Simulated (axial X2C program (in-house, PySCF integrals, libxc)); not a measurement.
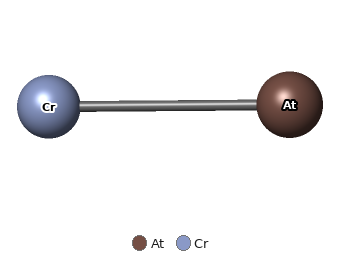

The molecule at the reference distance of 2.905 Å.

## Run report: AtCr⁻, relativistic diatomic calculation

System: AtCr⁻, single determinant with Ω = 3.
Method: PBE0, two-component X2C with atomic mean-field Coulomb and Gaunt terms, At dyall-acv3z, Cr dyall-acv3z (cores contracted) (axial X2C program (in-house, PySCF integrals, libxc)).

Outcome:

- outcome: not converged in a step after the SCF shown
- hardware: 1 thread of INTEL XEON PLATINUM @ 2.30GHz (Emerald Rapids), 24 GiB of memory available, shared host
- wall time: 13 s
- peak memory: 1 GiB

Diagnosis:

The SCF whose log is shown converged, but a later step did not. The run therefore gave no full result.

The input:
```
{"zs": [85, 24], "q": -1, "bas": ["dyall-acv3z", "dyall-acv3z"], "levels": ["PBE0", "HF", "BHandHLYP"], "cc": true, "r0": 2.69, "thr": -1.0, "nmax": 90, "npts": 10, "nst": 2, "ntry": 6}
```

The line is the task of a batch: nuclear charges, charge, bases, the levels to run, a first guess of the distance and further settings. This report covers PBE0 with spin-orbit coupling. The log is that of the reference distance 2.905 Å, started from orbitals converged before.

Launched within a batch (the task file carries these settings):
```bash
python <driver script> task.json out
```

Output:
```
two-component X2C + atomic mean field  PBE0
basis functions 288  fitting functions 1590  grid points 5806
iter        total energy     max residual
   1     -23935.183107818     4.72e-05
   2     -23935.183107819     3.49e-06
converged
one-electron -33417.81147067  Coulomb 9604.60266122  exact exchange -115.75879440  xc functional -354.59177479  nuclear repulsion 371.60809304  atomic mean-field constant -23.23182222
```

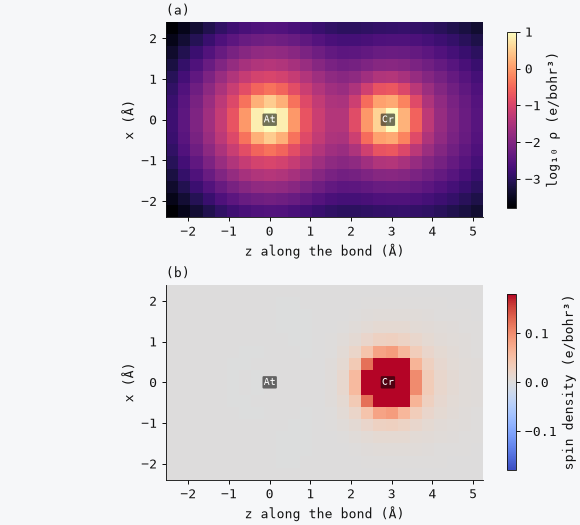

(a) electron density on a logarithmic scale; (b) spin density, in a plane that holds the axis, at 2.90 Å, on points 0.3 Å apart (one half computed, the other mirrored); the structure near the nuclei is finer than these points.

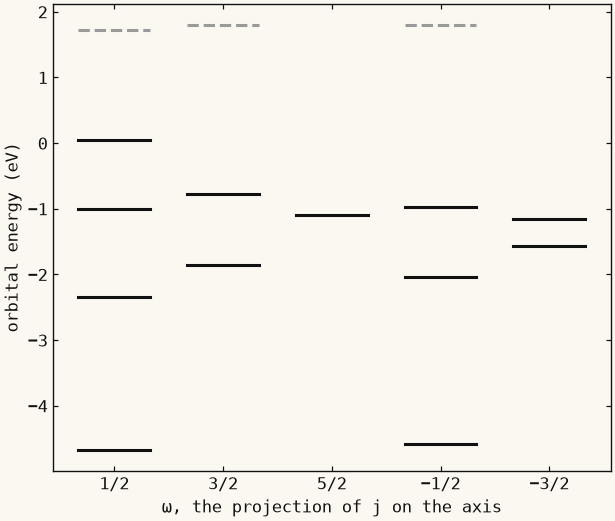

Orbital energies near the frontier at 2.90 Å, filled (solid) and empty (dashed). The highest filled spinor (1/2; 36 % Cr s, 27 % Cr p) lies at 0.05 eV, the lowest empty one (1/2; 90 % Cr p, 8 % Cr s) at 1.72 eV. A filled level above zero is held only by the finite basis .
